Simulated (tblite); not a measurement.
C4H13FOSi3: geometry relaxation (part 1 of 2)

The run: geometry relaxation of C4H13FOSi3. Method and program: GFN2-xTB geometry optimisation, gas phase (tblite 0.8.0).

It belongs to a series of runs on one base structure; here: H on Si replaced by C2H5.

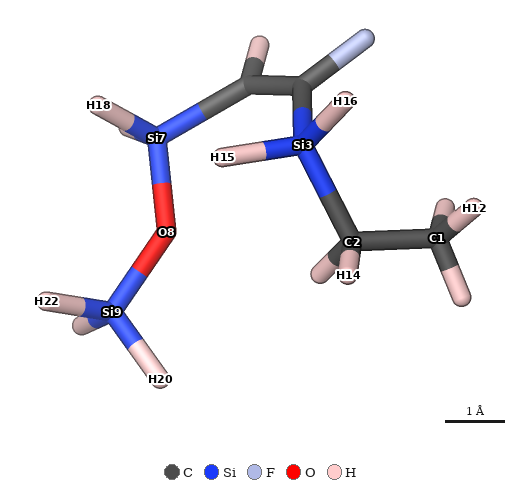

The input geometry (stick view, seen at a tilt; atoms are numbered from 1 in the order of the input). Bond lengths as drawn: C–C 1.34 to 1.52 Å, C–F 1.37 Å, C–H 1.09 to 1.10 Å, C–Si 1.83 to 1.88 Å, H–Si 1.47 to 1.50 Å and O–Si 1.65 to 1.66 Å.

**Input**
```
{"job": {"kind": "relax", "xc": "GFN2-xTB", "basis": "xTB"}, "charge": 0, "multiplicity": 1}
C     -3.076500    -0.629000    -0.083200
C     -1.852100    -0.269000    -0.906300
Si    -1.036300     1.366800    -0.481900
C     -0.453500     1.424800     1.259900
F     -1.363900     1.881600     2.169000
C      0.729600     1.052300     1.775100
Si     2.226500     0.381900     0.962700
O      1.873400    -0.850000    -0.070500
Si     2.674300    -1.889900    -1.085600
H     -3.489800    -1.593700    -0.401200
H     -2.857900    -0.700900     0.984500
H     -3.877300     0.120800    -0.206300
H     -1.109800    -1.067900    -0.759600
H     -2.114000    -0.266800    -1.961200
H      0.089800     1.612800    -1.411000
H     -2.027700     2.464500    -0.705900
H      0.871700     1.165600     2.852400
H      2.906400     1.453400     0.217400
H      3.155000    -0.119100     2.010600
H      1.690800    -2.747700    -1.778000
H      3.596100    -2.725400    -0.295600
H      3.434400    -1.103700    -2.086300
```

The first line tells a small driver script what to run in tblite; the rest is the geometry in Å.

Run on 1 CPU thread, shared host.

Launched with:
```bash
OMP_NUM_THREADS=1 python <driver script> task.json out
```

**Log**
```
step      E/eV     max force
  0    -795.79234    2.093
  1    -795.88222    1.644
  2    -795.91519    0.405
  3    -795.92777    0.305
  4    -795.94025    0.260
  5    -795.94804    0.260
  6    -795.95781    0.247
  7    -795.96561    0.205
  8    -795.97155    0.209
  9    -795.97559    0.148
 10    -795.97861    0.147
 11    -795.98115    0.153
 12    -795.98400    0.137
 13    -795.98648    0.107
 14    -795.98803    0.080
 15    -795.98909    0.082
 16    -795.99028    0.094
 17    -795.99184    0.117
 18    -795.99355    0.115
 19    -795.99501    0.096
 20    -795.99634    0.091
 21    -795.99799    0.109
 22    -796.00026    0.148
 23    -796.00296    0.168
 24    -796.00556    0.133
 25    -796.00790    0.102
 26    -796.01027    0.117
 27    -796.01286    0.138
 28    -796.01522    0.150
 29    -796.01713    0.113
 30    -796.01897    0.096
 31    -796.02090    0.118
 32    -796.02267    0.120
 33    -796.02395    0.097
 34    -796.02484    0.070
 35    -796.02570    0.070
 36    -796.02677    0.088
 37    -796.02799    0.114
 38    -796.02931    0.093
 39    -796.03076    0.081
 40    -796.03237    0.081
 41    -796.03385    0.097
 42    -796.03488    0.080
 43    -796.03550    0.046
 44    -796.03598    0.049
 45    -796.03652    0.053
 46    -796.03705    0.058
 47    -796.03745    0.039
 48    -796.03772    0.033
 49    -796.03799    0.036
 50    -796.03830    0.048
 51    -796.03865    0.042
 52    -796.03898    0.036
 53    -796.03925    0.034
 54    -796.03949    0.046
 55    -796.03973    0.046
 56    -796.03997    0.030
 57    -796.04017    0.029
 58    -796.04033    0.026
 59    -796.04052    0.035
 60    -796.04074    0.040
 61    -796.04097    0.032
 62    -796.04118    0.029
 63    -796.04136    0.022
 64    -796.04150    0.024
 65    -796.04161    0.023
 66    -796.04172    0.024
 67    -796.04182    0.019
 68    -796.04191    0.019
 69    -796.04199    0.018
 70    -796.04205    0.016
 71    -796.04211    0.016
 72    -796.04218    0.018
 73    -796.04227    0.019
 74    -796.04235    0.017
 75    -796.04243    0.018
 76    -796.04251    0.021
 77    -796.04264    0.029
 78    -796.04282    0.031
 79    -796.04299    0.025
 80    -796.04310    0.021
 81    -796.04317    0.020
 82    -796.04325    0.022
 83    -796.04334    0.024
 84    -796.04342    0.017
 85    -796.04348    0.017
 86    -796.04354    0.016
 87    -796.04360    0.015
 88    -796.04365    0.012
 89    -796.04368    0.008
```

**Trajectory as extended XYZ (Å, eV, eV/Å), 22 of the 90 frames kept, from step=0 to step=89**
```
22
Properties=species:S:1:pos:R:3:forces:R:3 step=0 energy=-795.79234
C    -3.0765   -0.6290   -0.0832   -0.7540   0.0860   0.0910
C    -1.8521   -0.2690   -0.9063    0.1960  -0.7280   0.1560
Si   -1.0363    1.3668   -0.4819   -0.4020   0.8860  -1.5210
C    -0.4535    1.4248    1.2599    1.2490  -0.3240   1.6480
F    -1.3639    1.8816    2.1690   -0.1980   0.1250  -0.0990
C     0.7296    1.0523    1.7751   -1.2180   0.3290   0.3930
Si    2.2265    0.3819    0.9627    0.9900  -0.5540  -0.6590
O     1.8734   -0.8500   -0.0705    0.5330  -0.1740  -0.2300
Si    2.6743   -1.8899   -1.0856   -0.1030   0.2550   0.0570
H    -3.4898   -1.5937   -0.4012    0.1110   0.1680   0.0580
H    -2.8579   -0.7009    0.9845    0.0860   0.0550  -0.1650
H    -3.8773    0.1208   -0.2063    0.3630  -0.2530   0.0400
H    -1.1098   -1.0679   -0.7596   -0.0940   0.1200  -0.1580
H    -2.1140   -0.2668   -1.9612   -0.0330  -0.0500  -0.1030
H     0.0898    1.6128   -1.4110   -0.0790  -0.0690   0.2260
H    -2.0277    2.4645   -0.7059    0.2490  -0.2520   0.2050
H     0.8717    1.1656    2.8524   -0.2660   0.0730  -0.2040
H     2.9064    1.4534    0.2174   -0.0240  -0.1090  -0.0450
H     3.1550   -0.1191    2.0106   -0.2460   0.0100  -0.2580
H     1.6908   -2.7477   -1.7780    0.0030   0.3280   0.3050
H     3.5961   -2.7254   -0.2956   -0.1580   0.1860  -0.0390
H     3.4344   -1.1037   -2.0863   -0.2030  -0.1080   0.3020
22
Properties=species:S:1:pos:R:3:forces:R:3 step=4 energy=-795.94025
C    -3.0910   -0.6312   -0.0807   -0.0030   0.0320  -0.0380
C    -1.8536   -0.2861   -0.9032    0.1230  -0.0150  -0.0400
Si   -1.0469    1.3942   -0.5185    0.0410  -0.1070   0.1030
C    -0.4395    1.4167    1.2833    0.0470  -0.0480   0.0440
F    -1.3810    1.8938    2.1668    0.1350  -0.0250  -0.1820
C     0.7288    1.0392    1.7924   -0.2160   0.0030   0.1080
Si    2.2528    0.3663    0.9402   -0.0630   0.0970   0.0130
O     1.9072   -0.8568   -0.0832    0.0780   0.0640   0.0070
Si    2.6759   -1.8863   -1.0879    0.0720  -0.0530  -0.0220
H    -3.4909   -1.5921   -0.3982   -0.0520  -0.0340   0.0250
H    -2.8529   -0.6963    0.9775    0.0340   0.0200   0.0280
H    -3.8688    0.1196   -0.2068    0.0280   0.0020  -0.0090
H    -1.1063   -1.0734   -0.7678   -0.0400   0.0300  -0.0410
H    -2.1166   -0.2781   -1.9628   -0.0370  -0.1110  -0.0080
H     0.0972    1.6114   -1.4056    0.0720   0.0070   0.0110
H    -2.0262    2.4651   -0.6936   -0.0740   0.1100   0.0730
H     0.8568    1.1710    2.8641   -0.0690  -0.0360  -0.0490
H     2.9094    1.4483    0.2066    0.0440  -0.0210  -0.1260
H     3.1436   -0.1249    1.9947    0.0240  -0.1110  -0.0450
H     1.6843   -2.7213   -1.7532   -0.2100   0.1040   0.1120
H     3.5848   -2.7109   -0.2974    0.0300   0.0020   0.0650
H     3.4226   -1.1068   -2.0677    0.0380   0.0880  -0.0290
22
Properties=species:S:1:pos:R:3:forces:R:3 step=8 energy=-795.97155
C    -3.0873   -0.6320   -0.0841    0.0320   0.0030   0.0290
C    -1.8472   -0.2930   -0.9115   -0.0720  -0.0240  -0.0280
Si   -1.0448    1.3922   -0.5188   -0.0310  -0.0030  -0.1180
C    -0.4359    1.4023    1.2795   -0.0370   0.0010  -0.0890
F    -1.3776    1.9041    2.1369   -0.0710   0.0330   0.0420
C     0.7161    1.0170    1.8108    0.0940   0.0080  -0.0830
Si    2.2497    0.3810    0.9369    0.0560   0.0000   0.0590
O     1.9453   -0.8453   -0.0902   -0.0920   0.0680   0.0210
Si    2.6896   -1.8905   -1.0931   -0.0520   0.0950   0.0530
H    -3.5020   -1.5944   -0.3892    0.0390   0.0630   0.0300
H    -2.8435   -0.6881    0.9750    0.0060   0.0040  -0.0100
H    -3.8602    0.1239   -0.2111    0.0310  -0.0030  -0.0140
H    -1.1034   -1.0803   -0.7796    0.0340  -0.0090   0.0300
H    -2.1248   -0.3103   -1.9664    0.0120   0.0150  -0.0530
H     0.1154    1.6123   -1.3968   -0.0660   0.0030   0.0610
H    -2.0340    2.4821   -0.6657    0.1400  -0.1370   0.0740
H     0.8320    1.1659    2.8792   -0.0180  -0.0760   0.0070
H     2.9195    1.4395    0.1712   -0.0530  -0.0200   0.0160
H     3.1411   -0.1532    1.9723    0.0240   0.0030  -0.0080
H     1.6288   -2.6781   -1.7093   -0.0880   0.0510   0.0530
H     3.5875   -2.7042   -0.2824    0.0580  -0.0630   0.0030
H     3.4253   -1.0891   -2.0644    0.0540  -0.0130  -0.0740
22
Properties=species:S:1:pos:R:3:forces:R:3 step=13 energy=-795.98648
C    -3.0804   -0.6283   -0.0824   -0.0220   0.0010  -0.0210
C    -1.8492   -0.3034   -0.9245    0.0530  -0.0200   0.0070
Si   -1.0443    1.3745   -0.5312    0.0750   0.0120   0.0560
C    -0.4383    1.3977    1.2669    0.0130   0.0080   0.0500
F    -1.3842    1.9081    2.1231    0.0500  -0.0760  -0.0560
C     0.7150    1.0156    1.8021   -0.0350  -0.0100   0.0600
Si    2.2599    0.3864    0.9457   -0.0620   0.0180   0.0060
O     1.9370   -0.8253   -0.0904   -0.0260  -0.0020   0.0060
Si    2.6862   -1.8734   -1.0837   -0.0200  -0.0070  -0.0120
H    -3.4998   -1.5883   -0.3783   -0.0130  -0.0300   0.0120
H    -2.8334   -0.6808    0.9758    0.0290   0.0340  -0.0170
H    -3.8502    0.1293   -0.2153    0.0150   0.0080   0.0150
H    -1.0981   -1.0832   -0.7796   -0.0230  -0.0290  -0.0310
H    -2.1261   -0.3237   -1.9806    0.0070  -0.0270   0.0140
H     0.1167    1.6150   -1.3876    0.0420  -0.0020  -0.0630
H    -2.0141    2.4670   -0.6361   -0.0600   0.0390  -0.0120
H     0.8148    1.1421    2.8776   -0.0030  -0.0100  -0.0670
H     2.9119    1.4356    0.1608    0.0160   0.0550   0.0250
H     3.1526   -0.1652    1.9662    0.0420   0.0190   0.0330
H     1.5882   -2.6366   -1.6688   -0.0140   0.0330   0.0260
H     3.5918   -2.7065   -0.2870   -0.0440   0.0400  -0.0500
H     3.4338   -1.0949   -2.0735   -0.0180  -0.0530   0.0180
22
Properties=species:S:1:pos:R:3:forces:R:3 step=17 energy=-795.99184
C    -3.0772   -0.6275   -0.0849    0.0490   0.0060   0.0130
C    -1.8427   -0.3090   -0.9281   -0.0110   0.0170  -0.0020
Si   -1.0325    1.3720   -0.5323   -0.0410   0.0020  -0.0860
C    -0.4351    1.3950    1.2650    0.0170  -0.0350  -0.0510
F    -1.3853    1.8960    2.1130   -0.0590  -0.0090   0.0530
C     0.7129    1.0092    1.8042    0.0300  -0.0260  -0.0140
Si    2.2588    0.3905    0.9504    0.0750   0.0090   0.0030
O     1.9280   -0.8162   -0.0885    0.0090   0.0220   0.0200
Si    2.6763   -1.8647   -1.0808   -0.0480   0.0070  -0.0010
H    -3.5009   -1.5905   -0.3705    0.0130   0.0320   0.0110
H    -2.8226   -0.6699    0.9717    0.0090   0.0030   0.0070
H    -3.8432    0.1341   -0.2148    0.0060  -0.0040  -0.0180
H    -1.0984   -1.0946   -0.7860    0.0070  -0.0250  -0.0010
H    -2.1235   -0.3342   -1.9832    0.0220   0.0150   0.0050
H     0.1253    1.6153   -1.3976   -0.0100  -0.0070  -0.0160
H    -2.0146    2.4638   -0.6261    0.0260  -0.0440  -0.0190
H     0.8078    1.1308    2.8750    0.0120   0.0080   0.1160
H     2.9100    1.4452    0.1661   -0.0080   0.0120   0.0540
H     3.1636   -0.1621    1.9675   -0.0250   0.0520  -0.0330
H     1.5651   -2.6126   -1.6469   -0.0730  -0.0350  -0.0360
H     3.5845   -2.6999   -0.2991    0.0040  -0.0170   0.0290
H     3.4335   -1.1092   -2.0749   -0.0030   0.0190  -0.0320
22
Properties=species:S:1:pos:R:3:forces:R:3 step=21 energy=-795.99799
C    -3.0649   -0.6227   -0.0850   -0.0130   0.0200   0.0170
C    -1.8326   -0.3155   -0.9333    0.0120  -0.0320  -0.0210
Si   -1.0217    1.3675   -0.5479    0.0420  -0.0570   0.0830
C    -0.4286    1.3839    1.2582   -0.0200  -0.0240   0.0560
F    -1.3936    1.8703    2.1067    0.0220  -0.0440  -0.0650
C     0.7144    0.9993    1.8122   -0.0130   0.0460   0.0440
Si    2.2677    0.4003    0.9583   -0.0570   0.0210   0.0020
O     1.9184   -0.8003   -0.0814    0.0790   0.0030  -0.0310
Si    2.6506   -1.8554   -1.0797    0.0020  -0.0470  -0.0300
H    -3.4971   -1.5853   -0.3581    0.0360   0.0100   0.0000
H    -2.8058   -0.6551    0.9700    0.0070  -0.0030   0.0350
H    -3.8312    0.1383   -0.2184    0.0210   0.0130  -0.0160
H    -1.0986   -1.1126   -0.7944    0.0240   0.0390   0.0180
H    -2.1148   -0.3420   -1.9867   -0.0120   0.0130  -0.0420
H     0.1330    1.6134   -1.4179   -0.0290  -0.0040   0.0030
H    -2.0118    2.4503   -0.6234    0.0110  -0.0090  -0.0440
H     0.8021    1.1174    2.8892   -0.0350  -0.0150  -0.0590
H     2.9080    1.4661    0.1884    0.0280   0.0480  -0.0150
H     3.1762   -0.1436    1.9667    0.0480  -0.0130   0.0390
H     1.5203   -2.5938   -1.6318    0.0090   0.0120  -0.0060
H     3.5716   -2.6946   -0.3090   -0.0710   0.0110   0.0100
H     3.4281   -1.1245   -2.0837   -0.0890   0.0100   0.0210
22
Properties=species:S:1:pos:R:3:forces:R:3 step=25 energy=-796.00790
C    -3.0415   -0.6100   -0.0795    0.0010  -0.0400  -0.0450
C    -1.8155   -0.3315   -0.9482    0.0150   0.0430   0.0420
Si   -0.9970    1.3431   -0.5558    0.0230   0.0570   0.0130
C    -0.4224    1.3529    1.2567   -0.0120   0.0130  -0.0140
F    -1.4125    1.8171    2.0832   -0.0650  -0.0160   0.0250
C     0.7167    0.9922    1.8326    0.0130  -0.0320  -0.0590
Si    2.2782    0.4239    0.9716    0.0640   0.0170   0.0270
O     1.9352   -0.7690   -0.0788    0.0230   0.0620   0.0130
Si    2.6063   -1.8541   -1.0869   -0.0040   0.0470   0.0390
H    -3.4791   -1.5724   -0.3365   -0.0180  -0.0630   0.0120
H    -2.7760   -0.6309    0.9770   -0.0140   0.0380  -0.0760
H    -3.8042    0.1512   -0.2306    0.0330   0.0240   0.0420
H    -1.0882   -1.1323   -0.8032    0.0170   0.0010  -0.0280
H    -2.1030   -0.3512   -2.0028   -0.0080  -0.0330   0.0720
H     0.1357    1.6080   -1.4483    0.0050  -0.0150   0.0430
H    -1.9983    2.4200   -0.6342    0.0490  -0.0320  -0.0170
H     0.7807    1.0932    2.9112   -0.0110   0.0140  -0.0290
H     2.9124    1.5137    0.2228   -0.0220  -0.0180  -0.0100
H     3.2063   -0.1144    1.9712   -0.0140  -0.0080  -0.0040
H     1.4425   -2.5603   -1.6107    0.0280   0.0000  -0.0060
H     3.5263   -2.6866   -0.3162   -0.0400  -0.0890   0.0300
H     3.3871   -1.1412   -2.0954   -0.0640   0.0300  -0.0680
22
Properties=species:S:1:pos:R:3:forces:R:3 step=30 energy=-796.01897
C    -3.0164   -0.6058   -0.0834   -0.0130   0.0100   0.0480
C    -1.7914   -0.3443   -0.9541   -0.0010  -0.0580  -0.0170
Si   -0.9658    1.3234   -0.5648   -0.0010   0.0080  -0.0280
C    -0.4215    1.3247    1.2534   -0.0140   0.0090   0.0010
F    -1.4476    1.7475    2.0636    0.0690  -0.0510   0.0010
C     0.7167    0.9800    1.8416   -0.0300   0.0420   0.0340
Si    2.3054    0.4585    0.9947   -0.0880   0.0250   0.0110
O     1.9629   -0.7148   -0.0744    0.0000  -0.0050  -0.0030
Si    2.5599   -1.8387   -1.0832    0.0180   0.0060  -0.0100
H    -3.4631   -1.5734   -0.3103   -0.0030   0.0390  -0.0140
H    -2.7458   -0.5955    0.9683    0.0130  -0.0430   0.0700
H    -3.7650    0.1695   -0.2351   -0.0260  -0.0480  -0.0380
H    -1.0694   -1.1510   -0.8195    0.0190  -0.0170   0.0210
H    -2.0916   -0.3693   -2.0019    0.0060   0.0070  -0.0550
H     0.1499    1.5977   -1.4677    0.0920  -0.0120   0.0260
H    -1.9719    2.3853   -0.6522   -0.0390   0.0870  -0.0110
H     0.7539    1.0689    2.9233    0.0180  -0.0060  -0.0350
H     2.9125    1.5641    0.2540    0.0230   0.0340  -0.0250
H     3.2386   -0.0877    1.9799    0.0100  -0.0150   0.0400
H     1.3689   -2.5192   -1.5853    0.0250   0.0200   0.0290
H     3.4555   -2.7073   -0.3173   -0.0500  -0.0210  -0.0270
H     3.3149   -1.1512   -2.1306   -0.0290  -0.0100  -0.0170
22
Properties=species:S:1:pos:R:3:forces:R:3 step=34 energy=-796.02484
C    -3.0013   -0.6037   -0.0779    0.0200  -0.0080  -0.0170
C    -1.7782   -0.3583   -0.9599    0.0080   0.0490  -0.0010
Si   -0.9523    1.3159   -0.5798    0.0060   0.0280   0.0310
C    -0.4232    1.3107    1.2473    0.0090  -0.0120  -0.0030
F    -1.4598    1.6998    2.0574   -0.0220  -0.0030  -0.0050
C     0.7132    0.9798    1.8472    0.0340   0.0250  -0.0320
Si    2.3125    0.4830    1.0088    0.0270  -0.0040  -0.0270
O     1.9799   -0.6836   -0.0718    0.0100  -0.0100   0.0040
Si    2.5371   -1.8256   -1.0814   -0.0290   0.0030  -0.0120
H    -3.4562   -1.5683   -0.2977    0.0100  -0.0140   0.0080
H    -2.7275   -0.5851    0.9748   -0.0160  -0.0310  -0.0160
H    -3.7486    0.1697   -0.2442   -0.0040  -0.0180   0.0130
H    -1.0552   -1.1655   -0.8249   -0.0270   0.0140   0.0160
H    -2.0831   -0.3808   -2.0080    0.0070  -0.0310   0.0070
H     0.1804    1.5882   -1.4684    0.0100  -0.0210   0.0660
H    -1.9615    2.3840   -0.6643    0.0440   0.0000  -0.0230
H     0.7419    1.0555    2.9290   -0.0150   0.0070  -0.0060
H     2.9151    1.5955    0.2670   -0.0020  -0.0120   0.0280
H     3.2528   -0.0744    1.9892   -0.0560   0.0380  -0.0170
H     1.3317   -2.4908   -1.5633   -0.0400   0.0020   0.0100
H     3.4044   -2.7267   -0.3233    0.0060   0.0080  -0.0250
H     3.2675   -1.1577   -2.1568    0.0210  -0.0090   0.0030
22
Properties=species:S:1:pos:R:3:forces:R:3 step=38 energy=-796.02931
C    -2.9838   -0.6034   -0.0774   -0.0470  -0.0140  -0.0070
C    -1.7642   -0.3608   -0.9660   -0.0360  -0.0430   0.0300
Si   -0.9358    1.3139   -0.5838   -0.0240  -0.0800  -0.0400
C    -0.4223    1.2941    1.2429   -0.0200   0.0370   0.0040
F    -1.4755    1.6509    2.0468   -0.0120  -0.0040   0.0210
C     0.7180    0.9878    1.8468   -0.0470  -0.0210   0.0200
Si    2.3222    0.5060    1.0135   -0.0120   0.0120  -0.0070
O     1.9985   -0.6580   -0.0694   -0.0110  -0.0060  -0.0180
Si    2.5051   -1.8147   -1.0857   -0.0050  -0.0360  -0.0190
H    -3.4440   -1.5680   -0.2843    0.0360  -0.0430  -0.0450
H    -2.7128   -0.5841    0.9762    0.0150   0.0160  -0.0300
H    -3.7341    0.1652   -0.2485   -0.0120   0.0220   0.0310
H    -1.0493   -1.1739   -0.8244    0.0310   0.0410   0.0170
H    -2.0724   -0.4010   -2.0135    0.0150   0.0330   0.0370
H     0.2141    1.5726   -1.4488    0.0400  -0.0010   0.0140
H    -1.9378    2.3842   -0.6831    0.0220   0.0270  -0.0210
H     0.7258    1.0436    2.9297    0.0350   0.0220   0.0140
H     2.9195    1.6258    0.2871    0.0300   0.0360  -0.0270
H     3.2520   -0.0501    1.9958    0.0190  -0.0060   0.0460
H     1.2779   -2.4601   -1.5367   -0.0570   0.0060  -0.0090
H     3.3580   -2.7391   -0.3397    0.0250   0.0130  -0.0220
H     3.2304   -1.1693   -2.1784    0.0150  -0.0100   0.0100
22
Properties=species:S:1:pos:R:3:forces:R:3 step=42 energy=-796.03488
C    -2.9816   -0.6112   -0.0787    0.0020  -0.0160   0.0140
C    -1.7620   -0.3639   -0.9620    0.0260   0.0060  -0.0140
Si   -0.9294    1.3067   -0.5897    0.0410   0.0600   0.0340
C    -0.4290    1.2916    1.2413   -0.0300  -0.0210   0.0250
F    -1.4909    1.6135    2.0487   -0.0110   0.0310   0.0070
C     0.7156    0.9976    1.8433   -0.0070  -0.0200   0.0040
Si    2.3259    0.5254    1.0102   -0.0170   0.0020   0.0240
O     2.0138   -0.6445   -0.0721    0.0120   0.0250  -0.0030
Si    2.4783   -1.8143   -1.0958   -0.0210   0.0140   0.0180
H    -3.4263   -1.5820   -0.2897   -0.0280  -0.0060  -0.0300
H    -2.7046   -0.5922    0.9719   -0.0030   0.0010   0.0310
H    -3.7332    0.1579   -0.2421   -0.0260  -0.0260   0.0010
H    -1.0390   -1.1665   -0.8122    0.0350  -0.0270   0.0200
H    -2.0609   -0.4108   -2.0096   -0.0180   0.0190  -0.0370
H     0.2579    1.5538   -1.4091   -0.0130  -0.0200  -0.0180
H    -1.9064    2.3997   -0.7130    0.0250  -0.0170  -0.0250
H     0.7247    1.0468    2.9273    0.0230   0.0150  -0.0090
H     2.9315    1.6525    0.2961   -0.0020  -0.0250  -0.0160
H     3.2405   -0.0282    2.0122    0.0090   0.0010  -0.0070
H     1.2290   -2.4400   -1.5214   -0.0080   0.0290  -0.0090
H     3.3287   -2.7503   -0.3627    0.0220  -0.0040  -0.0120
H     3.2070   -1.1803   -2.1938   -0.0140  -0.0210   0.0020
```

Run time: the GFN2-xTB geometry optimisation behind this (22 atoms in its input) took 0.92 s (wall time) on one thread of Arm Neoverse V2, with a peak memory of 0.18 GiB. The machine was shared with other jobs, which can slow a run.
